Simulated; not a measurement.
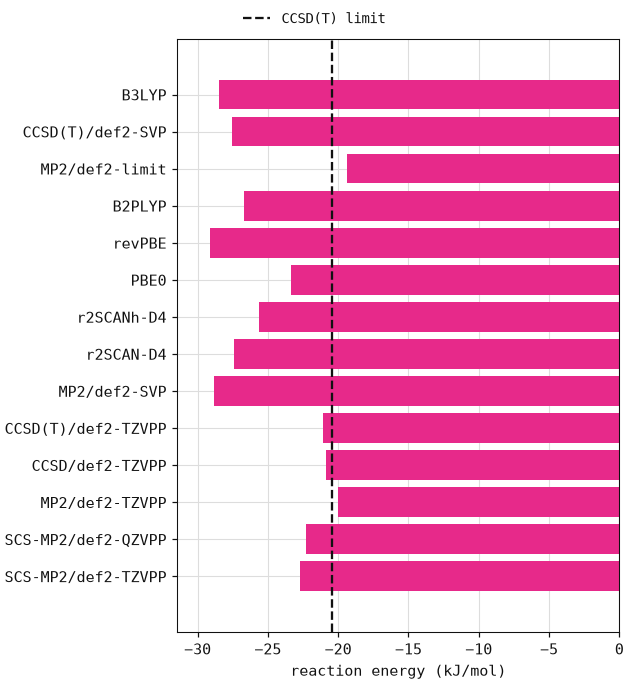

Electronic reaction energy of C₂H₁₀InN₃ (C[N](C)[In]([NH2])[NH2]) + H₂O (O) → C₂H₉InN₂O (C[N](C)[In]([NH2])[OH]) + NH₃ (N) (SMILES in brackets) at several levels (functionals in def2-TZVPP unless a basis is named), isolated molecules at PBE0-D4 triple-zeta geometries, minima by their frequencies, no zero-point or thermal terms. The line is frozen-core CCSD(T) at the basis limit (MP2 extrapolated from triple and quadruple zeta, plus CCSD(T) less MP2 in a smaller set). B2PLYP holds a correlation term that converges slowly with the basis, so part of the distance to the limit is basis error. No dispersion term is added to B3LYP, B2PLYP, revPBE and PBE0. The distance of CCSD(T)/def2-SVP, MP2/def2-SVP, CCSD(T)/def2-TZVPP, CCSD/def2-TZVPP, MP2/def2-TZVPP, SCS-MP2/def2-QZVPP and SCS-MP2/def2-TZVPP to the limit includes basis error. Core potentials past Kr.

What range do the values span, the line included?

Answer. From −29.1 kJ/mol (revPBE) to −19.3 kJ/mol (MP2/def2-limit).

Give the values.

Answer.
```tsv
level	kJ/mol	less CCSD(T) limit
B3LYP	−28.5	−8.0
CCSD(T)/def2-SVP	−27.6	−7.1
MP2/def2-limit	−19.3	1.1
B2PLYP	−26.7	−6.2
revPBE	−29.1	−8.6
PBE0	−23.4	−2.9
r2SCANh-D4	−25.6	−5.1
r2SCAN-D4	−27.4	−6.9
MP2/def2-SVP	−28.8	−8.3
CCSD(T)/def2-TZVPP	−21.1	−0.6
CCSD/def2-TZVPP	−20.9	−0.4
MP2/def2-TZVPP	−20.0	0.5
SCS-MP2/def2-QZVPP	−22.3	−1.8
SCS-MP2/def2-TZVPP	−22.7	−2.2
CCSD(T) limit	−20.5	0.0
```

Caveats: outer-core shells are correlated without core-valence functions, which makes the correlated values less sure; spin-orbit coupling is left out, and with In it can shift these values; one conformer of each flexible molecule.
